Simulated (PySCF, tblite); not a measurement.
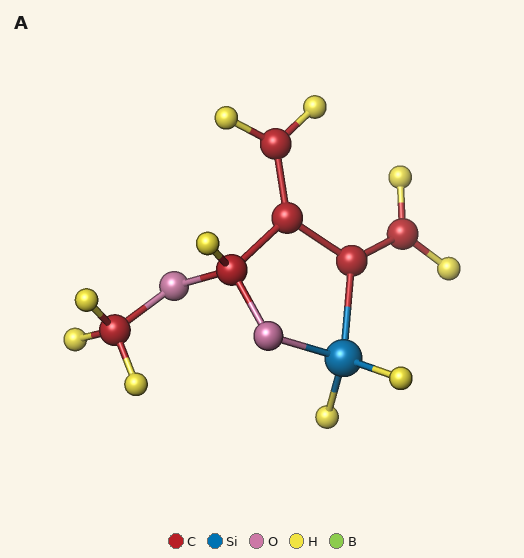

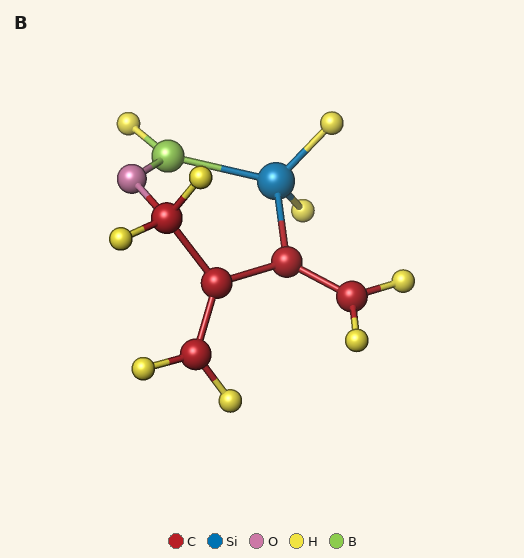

Two related species, optimised with GFN2-xTB; properties computed with PySCF 2.14.0. Both: charge 0, singlet.

**What are A and B?**

A is C6H10O2Si (C=C1[SiH2]O[C@H](OC)C1=C), B is C5H9BOSi (C=C1COB[SiH2]C1=C).

Compare them. With PBE0/pcSseg-1: dipole moment (D), HOMO–LUMO gap (eV), HOMO energy (Kohn–Sham orbital) (eV), shielding of Si (ppm), Hirshfeld charge of Si (e), IAO charge of Si (e). With GFN2-xTB: mean Si–C length (Å), mean Si–H length (Å).

| quantity | A | B |
| --- | --- | --- |
| dipole moment (D) | 0.46 | 1.50 |
| HOMO–LUMO gap (eV) | 5.49 | 5.74 |
| HOMO energy (Kohn–Sham orbital) (eV) | −6.89 | −7.09 |
| shielding of Si (ppm) | 358.7 | 444.7 |
| Hirshfeld charge of Si (e) | 0.40 | 0.25 |
| IAO charge of Si (e) | 0.99 | 0.53 |
| mean Si–C length (Å) | 1.888 | 1.910 |
| mean Si–H length (Å) | 1.459 | 1.475 |

Each is one conformer, and GFN2-xTB frequency runs at these geometries show minima.

The geometry is semi-empirical. Around B, Si such bond lengths and angles can be off by a tenth of an ångström or more and by several degrees, and values that hang on the shape move with them.

Wall times with 17 to 19 atoms in the input: PBE0/pcSseg-1 NMR shielding in PySCF (2 runs), 66 to 88 s each. They ran on one thread of Arm Neoverse N1. Each time covers all that its run computed. The hosts were shared with other jobs, which can slow a run.
